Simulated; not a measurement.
# Simulated STM of Au(110)-(1x2)-Si, longbridge site, part 2 of 3

Wanted: filled- and empty-state images of Au(110)-(1x2)-Si, longbridge site.

Plane-wave DFT, r2SCAN, built-in PAW (the session's first sound run).

So far, work function, upper face (eV): step 2 (relaxing the slab) 4.92.

## 3. Band densities for the images

This step: plane-wave DFT, r2SCAN, built-in PAW; Tersoff-Hamann images.

In the Tersoff-Hamann model the current follows the density of the states between the Fermi level and the bias, at the tip's place. That density is a faint tail, so the mesh is dense, empty bands are added and converged tightly, and narrow windows give the spectrum.

Input file input.yaml:

```yaml
crystal:
  lattice:
    - [8.16, 0.0, 0.0]
    - [0.0, 2.8849956672, 0.0]
    - [0.0, 0.0, 24.2476029208]
  atoms:
    - { symbol: Au, position: [0.0, 0.0, 0.3505501153] }
    - { symbol: Au, position: [0.5, 0.0, 0.3505501153] }
    - { symbol: Au, position: [0.25, 0.5, 0.4100404426] }
    - { symbol: Au, position: [0.75, 0.5, 0.4100404426] }
    - { symbol: Au, position: [-0.0090391677, 0.0, 0.4731065434] }
    - { symbol: Au, position: [0.5090391677, 0.0, 0.4731065434] }
    - { symbol: Au, position: [0.25, 0.5, 0.5284114542] }
    - { symbol: Au, position: [0.75, 0.5, 0.5419292198] }
    - { symbol: Au, position: [0.0059492748, 0.0, 0.597312806] }
    - { symbol: Au, position: [0.4940507252, 0.0, 0.597312806] }
    - { symbol: Si, position: [0.25, 0.0, 0.6517840207] }
kpoints:
  mp_grid: { grid: [8, 20, 1] }
hamiltonian:
  xc: r2scan
scf:
  occupations: { method: fermi_dirac, width: 0.05 }
  convergence: { dr2_threshold: 1.0e-09 }
  n_extra_bands: 23
efield:
  axis: 3
  dipole_correction: true
  ramp_position: 0.97
  ramp_width: 0.06
output:
  band_densities:
    - { e_range: [-0.3, 0] }
    - { e_range: [-1.0, 0] }
    - { e_range: [-2.0, 0] }
    - { e_range: [0, 0.3] }
    - { e_range: [0, 1.0] }
    - { e_range: [0, 2.0] }
    - { e_range: [-2.0, -1.8] }
    - { e_range: [-1.8, -1.6] }
    - { e_range: [-1.6, -1.4] }
    - { e_range: [-1.4, -1.2] }
    - { e_range: [-1.2, -1.0] }
    - { e_range: [-1.0, -0.8] }
    - { e_range: [-0.8, -0.6] }
    - { e_range: [-0.6, -0.4] }
    - { e_range: [-0.4, -0.2] }
    - { e_range: [-0.2, 0.0] }
    - { e_range: [0.0, 0.2] }
    - { e_range: [0.2, 0.4] }
    - { e_range: [0.4, 0.6] }
    - { e_range: [0.6, 0.8] }
    - { e_range: [0.8, 1.0] }
    - { e_range: [1.0, 1.2] }
    - { e_range: [1.2, 1.4] }
    - { e_range: [1.4, 1.6] }
    - { e_range: [1.6, 1.8] }
    - { e_range: [1.8, 2.0] }
  band_residual_tolerance: 0.0001
  dos: { projected: true, e_range: [-5, 4] }
  write_potential: true
  write_density: true
  volumetric_format: npy
```

On the command line:

```sh
$ dft run input.yaml --threads 8 --pin off --max-ram 12288MiB --backend cpu --events-out ev --progress --plain --runs-dir out
```

Numbers of over 12 decimals in the logs are rounded to 6 here.

Output:

```text
[...]
Crystal: 11 atoms, lattice volume = 570.827 Å³
Basis set: ecut = 500 eV, 14519 PW (Γ), exchange–correlation on 240×96×720 points (64 copies of the dense FFT grid, shifted against one another)
Bands: 120, of which v1, the nominal top of the filled ones, is band 97 counted from 1 (96 counted from 0)
Symmetry: 4 space group operations
[...]
k-points: 55 of 160
[...]
SCF iter   1: F=—  HF=-132270.817420 eV  |F-HF|=—  |Δ(HF+E_count)|=         —  Δρ=8.44e-3  dr2=6.54e-1  dr2_τ=4.94e-2  ethr=1.77e-3  p=-0.016 e·Å  D=-5.14e-3 V/Å  ΔV_dip=0.12 eV  dr2_dipole=1.05e-1  V_vac-E_F(+/−)=4.94/4.82 eV  ⟨swp⟩=7.7  Hψ=28017  notcnv=0  defer=400
[...]
SCF iter  13: F=-132270.777787 eV  HF=-132270.777787 eV  |F-HF|=2.91e-11  |Δ(HF+E_count)|=  8.44e-10  Δρ=3.41e-8  dr2=2.62e-11  dr2_τ=7.36e-13  ethr=1.00e-12  p=0.012 e·Å  D=3.79e-3 V/Å  ΔV_dip=-0.09 eV  dr2_dipole=4.93e-12  V_vac-E_F(+/−)=4.90/5.00 eV  ⟨swp⟩=8.8  Hψ=18388  notcnv=0
SCF 1 converged in 13 iterations: F = -132270.777787 eV  dr2 = 2.62e-11
[...]
SCF converged after 13 iterations
[...]
Free energy (F): -132270.777787 eV
[...]
Internal energy: -132270.752334 eV  (E = F + TS)
E sigma→0 (E₀):  -132270.765061 eV
Entropy (-TS):   -0.025453 eV (-2.314 meV/atom)
Fermi energy:    2.988463 eV
Dipole field:    D = 0.003786 V/Å  (p = 0.011942 e·Å, saw-weighted, corrected)
Work function:   Φ+ = 4.9036 eV   Φ− = 4.9954 eV
[...]
--- Band table (eV; the first three rows and the last of 55) ---
  k-point 0: bands = [... 93 lower, 0.9664, 1.0456, 1.1728, 1.3064, 1.5539, 1.8674, 2.6776, 3.4530, ... 19 higher]
  k-point 1: bands = [... 93 lower, 0.9095, 1.0235, 1.1652, 1.4052, 1.6434, 2.0236, 2.8916, 3.5171, ... 19 higher]
  k-point 2: bands = [... 93 lower, 0.8898, 1.0011, 1.3126, 1.5406, 1.9155, 2.3676, 3.3567, 3.7148, ... 19 higher]
  k-point 54: bands = [... 93 lower, 3.2763, 3.2918, 3.4911, 4.0479, 4.5180, 4.5461, 4.6200, 5.0432, ... 19 higher]
--- Band densities, each state counted as filled ---
  window                                       electrons  max residual (eV)  cut levels
  e_range: [-0.3, 0]                            1.012500             2.2e-6           0
  e_range: [-1, 0]                              3.425000             2.2e-6           0
  e_range: [-2, 0]                              9.537500             2.2e-6           0
  e_range: [0, 0.3]                             1.100000             3.9e-6           0
  e_range: [0, 1]                               3.700000             3.6e-5           0
  e_range: [0, 2]                               7.225000             3.6e-5           0
  e_range: [-2, -1.8]                           2.862500             1.1e-6           0
  e_range: [-1.8, -1.6]                         0.812500             1.0e-6           0
  e_range: [-1.6, -1.4]                         0.950000             2.0e-6           0
  e_range: [-1.4, -1.2]                         0.875000             2.0e-6           0
  e_range: [-1.2, -1]                           0.612500             1.8e-6           0
  e_range: [-1, -0.8]                           0.687500             2.2e-6           0
  e_range: [-0.8, -0.6]                         0.900000             2.2e-6           0
  e_range: [-0.6, -0.4]                         0.712500             2.1e-6           0
  e_range: [-0.4, -0.2]                         0.537500             2.2e-6           0
  e_range: [-0.2, 0]                            0.587500             1.9e-6           0
  e_range: [0, 0.2]                             0.800000             3.3e-6           0
  e_range: [0.2, 0.4]                           0.637500             7.2e-6           0
  e_range: [0.4, 0.6]                           0.812500             1.1e-5           0
  e_range: [0.6, 0.8]                           0.800000             3.6e-5           0
  e_range: [0.8, 1]                             0.650000             1.1e-5           0
  e_range: [1, 1.2]                             0.800000             3.0e-5           0
  e_range: [1.2, 1.4]                           0.825000             9.7e-6           0
  e_range: [1.4, 1.6]                           0.850000             2.2e-5           0
  e_range: [1.6, 1.8]                           0.650000             1.2e-5           0
  e_range: [1.8, 2]                             0.400000             1.4e-5           0
```

Wall time 6.3 min (8 threads of Arm Neoverse N1, shared host); peak memory 7.3 GiB.

The column dr2 measures how far the density is from self-consistency, as an energy; F and HF (Harris–Foulkes) agree once it is small.

Numbers from this step:

* energy at zero smearing: -132270.7651 eV
* work function, upper face: 4.904 eV
* work function, lower face: 4.995 eV
* dipole along the normal: 0.01194 e·Å
* decay constant at -0.3 V: 1.277 Å⁻¹
* decay constant at -1 V: 1.304 Å⁻¹
* decay constant at -2 V: 1.336 Å⁻¹
* decay constant at +0.3 V: 1.301 Å⁻¹
* decay constant at +1 V: 1.223 Å⁻¹
* decay constant at +2 V: 1.115 Å⁻¹
* step between the vacuum levels: -0.09179 eV

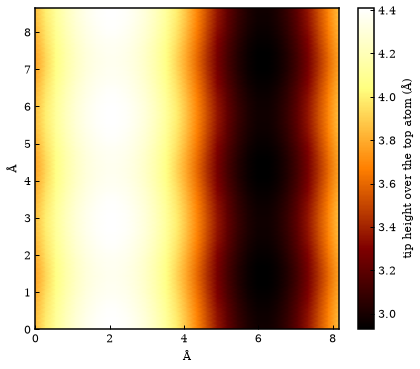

Tip height over the top atom over a1 and a2. Constant current at the density 2.516e-05 e/Å^3, sample bias +2 V. The cell is repeated, with its origin at the lower left corner.

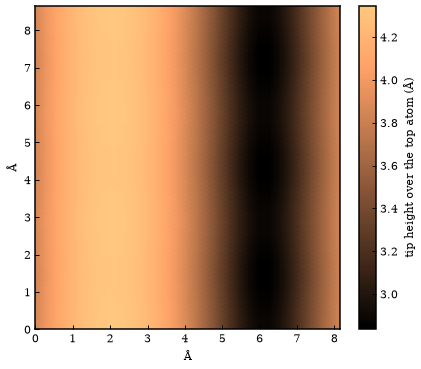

Tip height over the top atom over a1 and a2. Constant current at the density 1.614e-06 e/Å^3, sample bias -0.3 V. The cell is repeated, with its origin at the lower left corner.

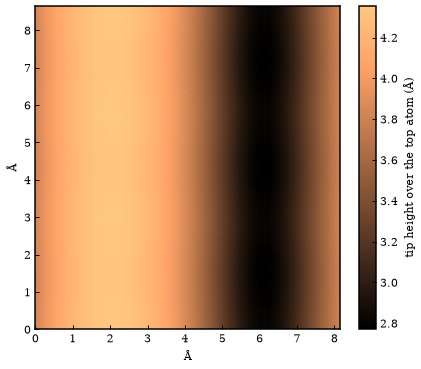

Tip height over the top atom over a1 and a2. Constant current at the density 5.390e-06 e/Å^3, sample bias -1 V. The cell is repeated, with its origin at the lower left corner.

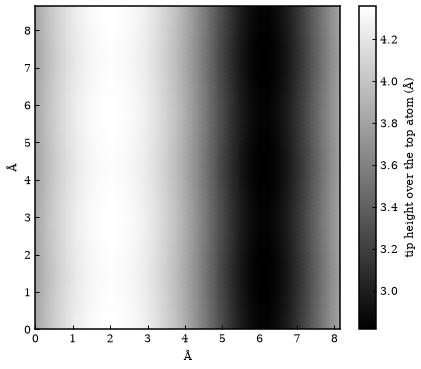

Tip height over the top atom over a1 and a2. Constant current at the density 8.805e-06 e/Å^3, sample bias -2 V. The cell is repeated, with its origin at the lower left corner.

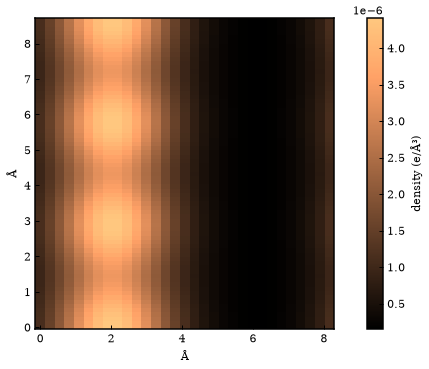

Density over a1 and a2. Constant height 4 Å over the top atom, sample bias +0.3 V. The cell is repeated, with its origin at the lower left corner.

The local density of states 4 A over the top atom by energy, zero at the Fermi level; values in e/(Å³ eV):

```tsv
energy (eV)	mean over the cell	over Si (atom 11)	over Au (atom 9)
-1.90	1.6e-6	4.4e-6	1.1e-6
-1.70	1.4e-6	4.4e-6	1.0e-6
-1.50	4.0e-6	1.2e-5	2.1e-6
-1.30	4.3e-6	1.3e-5	2.7e-6
-1.10	5.8e-6	1.7e-5	3.6e-6
-0.90	6.9e-6	1.9e-5	4.5e-6
-0.70	5.7e-6	1.5e-5	3.9e-6
-0.50	4.3e-6	1.2e-5	2.8e-6
-0.30	5.5e-6	1.5e-5	3.8e-6
-0.10	4.6e-6	1.2e-5	3.2e-6
0.10	5.0e-6	1.4e-5	3.9e-6
0.30	5.8e-6	1.7e-5	4.3e-6
0.50	7.7e-6	2.3e-5	5.3e-6
0.70	9.2e-6	2.9e-5	5.8e-6
0.90	1.1e-5	3.1e-5	5.8e-6
1.10	1.7e-5	5.1e-5	1.2e-5
1.30	1.6e-5	4.6e-5	1.1e-5
1.50	2.3e-5	5.7e-5	1.7e-5
1.70	1.1e-5	2.8e-5	9.0e-6
1.90	2.0e-5	4.8e-5	1.7e-5
```

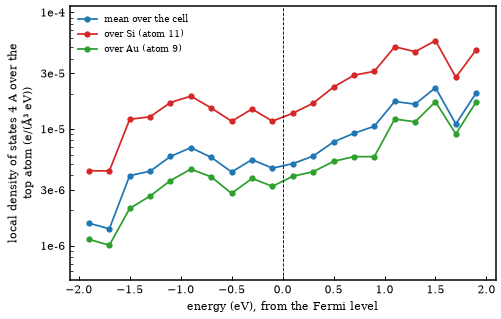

Local density of states 4 A over the top atom, plotted against energy.

States from 0 to 0.3 eV. Table of planar mean of the window's density by height over the top atom:

```tsv
height over the top atom (Å)	planar mean of the window's density (e/Å³)
1.50	9.3e-4
1.75	5.2e-4
2.00	2.8e-4
2.25	1.5e-4
2.50	7.7e-5
2.75	4.0e-5
3.00	2.1e-5
3.25	1.1e-5
3.50	5.6e-6
3.75	2.9e-6
4.00	1.5e-6
4.25	8.0e-7
4.50	4.2e-7
4.75	2.2e-7
5.00	1.2e-7
5.25	6.1e-8
5.50	3.2e-8
5.75	1.7e-8
6.00	9.0e-9
6.25	4.8e-9
6.50	2.6e-9
6.75	1.4e-9
```

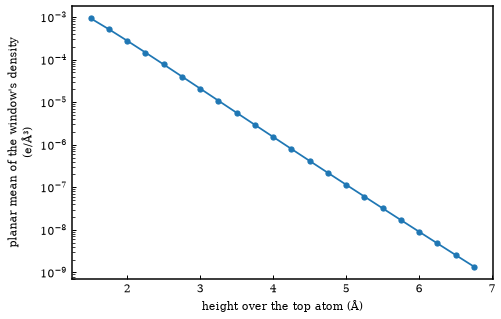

Planar mean of the window's density against height over the top atom.

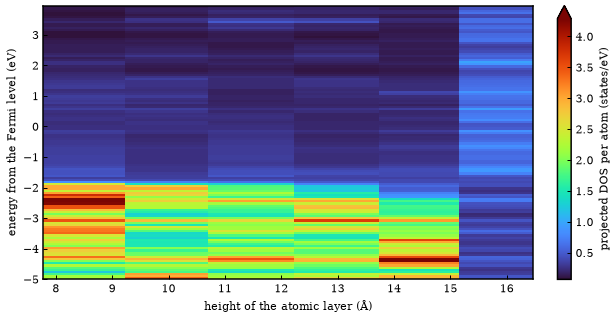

Projected DOS per atom over height of the atomic layer and energy from the Fermi level. Layers: Au2 Au2 Au2 Au2 Au2 Si from below.

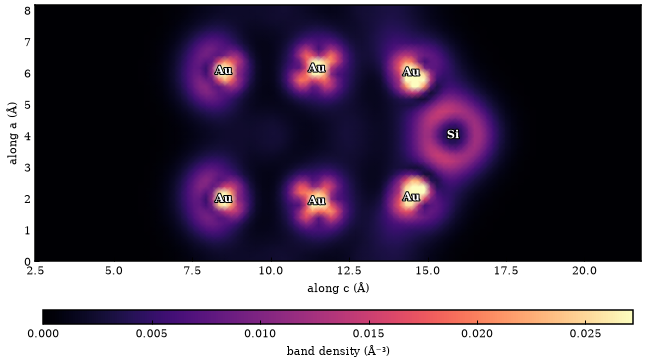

Band density in the ca plane at fractional y = 0.000, with atoms of Au and Si within 0.2 Å of it. The map starts off the cell's origin, so that atoms lie inside it. The far vacuum is left out of the map.

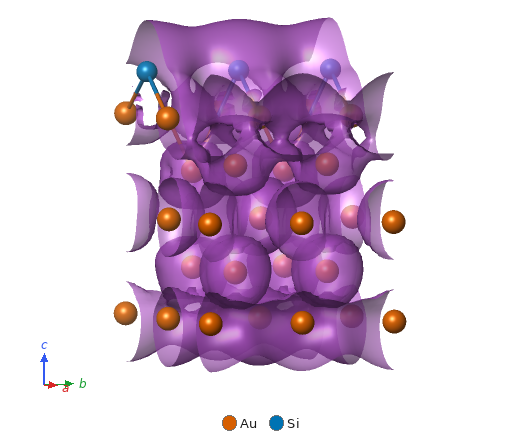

Surface of band density = 0.0034 Å⁻³, which holds about 70 % of the integral of its size. 1×2×1 cells are drawn.

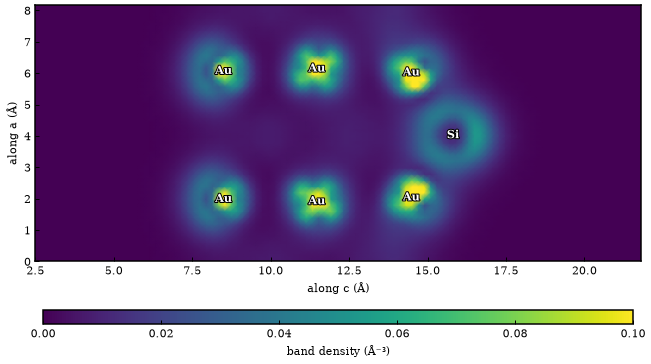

Band density in the ca plane at fractional y = 0.000, with atoms of Au and Si within 0.2 Å of it. The map starts off the cell's origin, so that atoms lie inside it. The far vacuum is left out of the map.

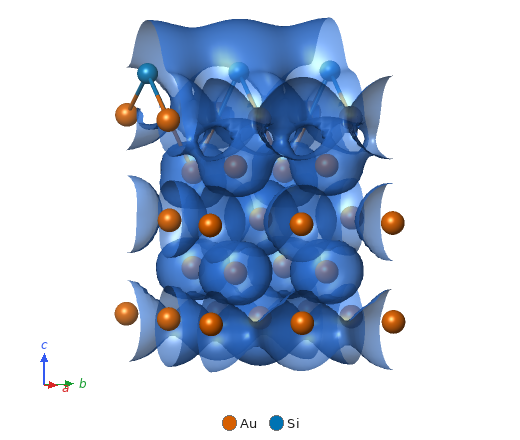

Surface of band density = 0.012 Å⁻³, which holds about 70 % of the integral of its size. 1×2×1 cells are drawn.

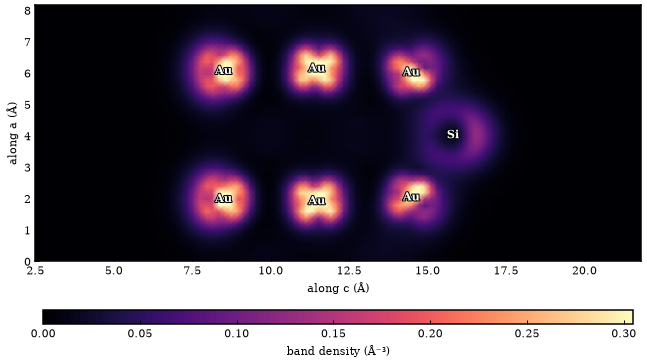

Band density in the ca plane at fractional y = 0.000, with atoms of Au and Si within 0.2 Å of it. The map starts off the cell's origin, so that atoms lie inside it. The far vacuum is left out of the map.

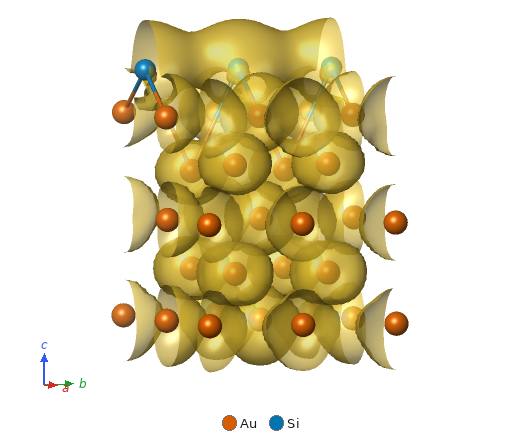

Surface of band density = 0.037 Å⁻³, which holds about 70 % of the integral of its size. 1×2×1 cells are drawn.

By hand: a state at energy E under a flat barrier decays with κ = 0.512 √(barrier in eV) Å⁻¹. For the window at +0.3 V the mean barrier is 4.90 − (+0.15) = 4.75 eV, so κ = 1.12 Å⁻¹ for states at the zone centre; the fit gives 1.30 Å⁻¹. It is larger, as for states with momentum along the surface, which decay faster.

Over the biases and setpoints the corrugation runs from 1.5 to 1.6 Å.

(Part 2 of 3 ends here.)

[Logs are printed without paths, hosts, clocks, repeated set-up lines and the standing remarks that a program may print on its own settings, such as how far it seeks lower states.]

[Hosts, paths, dates, database ids (printed as entryN), source tags and the programs' standing remarks are cut or masked in the printed files.]
